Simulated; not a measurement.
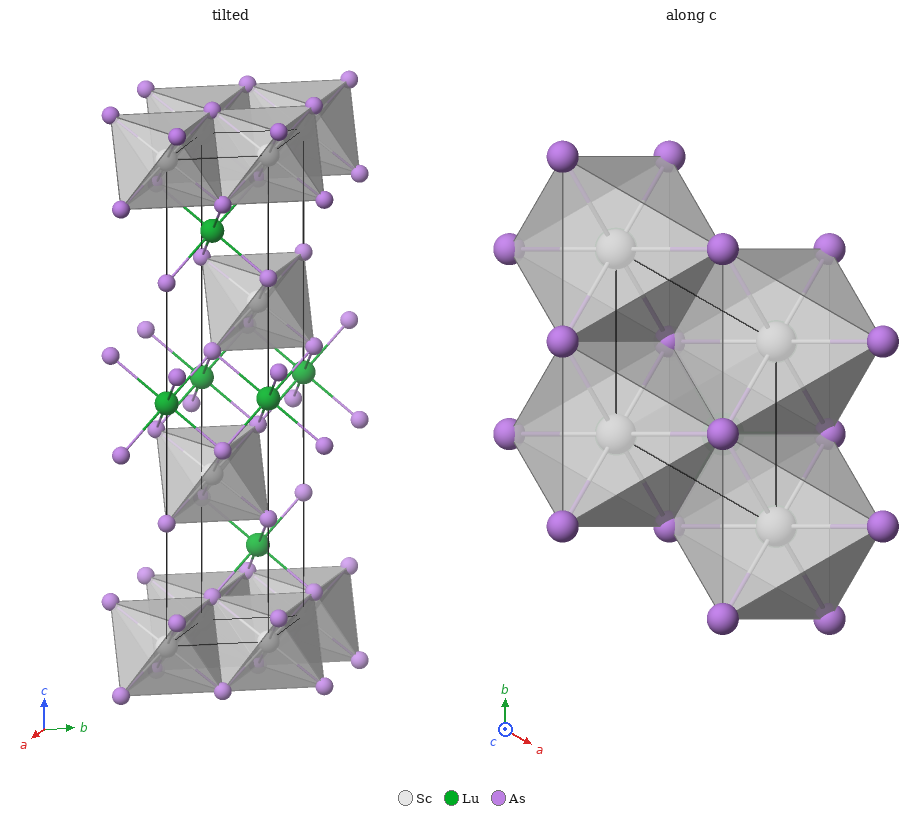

The crystal in a polyhedral representation, seen slightly off an axis and along the c axis. The parallelepiped is the conventional unit cell. A few atoms beyond the faces are included.

LuScAs₂, space group R-3m (No. 166), a = 3.945 Å, b = 3.945 Å, c = 19.301 Å, α = 90.00°, β = 90.00°, γ = 120.00°. The cell started as a structure type filled with these elements by a generator (whether the compound takes this form wasn't checked). Earlier steps of the study, as a rule a relaxation of our own, may have changed the cell and positions, so they can lie some per cent off the listed ones. It went into a calculation with the program.

This one geometry was computed with an electronic-structure code (DFT, plane waves, PAW) at three levels of theory: r2SCAN, PBE and PBE with spin-orbit coupling. It was relaxed beforehand with r2SCAN.

> How does the band gap change with the level of theory?

All levels give a metal.

> Collect the results in a table.

| level | cutoff (eV) | k-mesh of the run's cell | gap (eV) | pressure (GPa) |
| --- | --- | --- | --- | --- |
| r2SCAN | 500 | 8×8×8 | metal | 0.0 |
| PBE | 420 | 8×8×8 | metal | 0.6 |
| PBE with spin-orbit coupling | 420 | 8×8×8 | metal | 0.5 |

Gaps are taken on the k-mesh, the band path or extra points of each run.

Timing: 3 timed runs behind this (inputs of 4 atoms) took 13 s to 1.7 min of wall time each, on 2 threads of Arm Neoverse V1. Of these: PBE band structure, 13 s; r2SCAN single point, 25 s. This isn't a like-for-like benchmark. The hosts were shared with other jobs. The program was a development build.
